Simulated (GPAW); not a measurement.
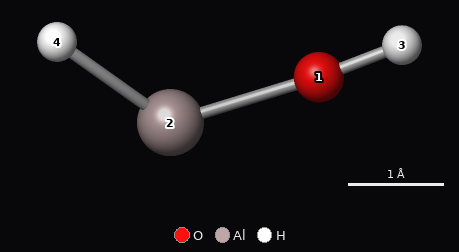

Fig. 1: The input geometry (ball-and-stick view, seen at a tilt; atoms are numbered from 1 in the order of the input). Sticks mark near contacts. Bond lengths as drawn: Al–H 1.58 Å, Al–O 1.65 Å and H–O 0.95 Å.

## Run report: AlH₂O, calculation of the molecule and its ions

AlH₂O, multiplicity 2, SMILES [OH][AlH], computed with PBE/real-space grid, UKS, scalar-relativistic datasets (GPAW 26.7.0).

The geometry comes from this level: GFN2-xTB.

**The input (run.py)**
```python
from ase import Atoms
from gpaw import GPAW

system = Atoms(["O", "Al", "H", "H"],
    positions=[[  0.228190,  -0.699360,   0.460150],
               [  0.213420,   0.901150,   0.074930],
               [  0.188420,  -1.634770,   0.621700],
               [ -0.630030,   1.432980,  -1.156780]])
system.center(vacuum=4.5)

energies = {}
for name, charge, unpaired in [("neutral", 0, 1), ("oxidised", 1, 0)]:
    system.set_initial_magnetic_moments([unpaired / len(system)] * len(system))
    calculator = GPAW(mode="fd",
                      h=0.18,
                      occupations={"name": "fermi-dirac", "width": 0.01, "fixmagmom": unpaired > 0},
                      xc="PBE",
                      maxiter=100,
                      symmetry="off",
                      charge=charge,
                      txt=f'{name}.txt')
    system.calc = calculator
    energies[name] = system.get_potential_energy()
    print(f'{name:10} {energies[name]:12.5f} eV')

ip = energies["oxidised"] - energies["neutral"]
print(f"Vertical IP = {ip:.3f} eV")
```

Run as:
```bash
python3 run.py
```

**Log**
```
neutral       -16.55997 eV
oxidised       -8.93334 eV
Vertical IP = 7.627 eV
```

**Results in brief**

- outcome: converged
- ionisation energy: 7.63 eV
- hardware: 1 thread of Arm Neoverse V2, 24 GiB of memory available, shared host
- wall time: 35 s
- peak memory: 0.9 GiB
